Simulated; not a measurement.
# Cl-GeGe-Cl chair bilayer from above and from the side

Cl-GeGe-Cl chair bilayer; a = 4.145 Å in the plane. The picture shows the structure after relaxing cell and atoms with PBE with D3(BJ) dispersion.

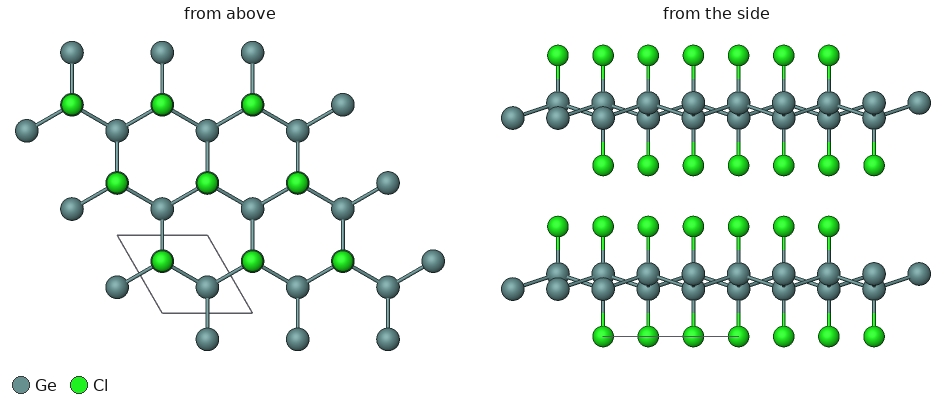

Two layers lie on one another. The gap between them, from the highest nuclei of one to the lowest of the next, measures 2.80 Å, and no bonds cross it. The closest atoms on its two sides are 3.68 Å apart. Each Ge has three Ge and one Cl neighbours, 2.18–2.49 Å away, at the corners of a distorted tetrahedron.

The run (cell relaxation, PBE-D3(BJ), GeCl, 8 atoms, k-mesh 12×12×1, cutoff 420 eV) took 45 s on 4 threads of Intel Xeon 6975P-C (Granite Rapids), shared host.
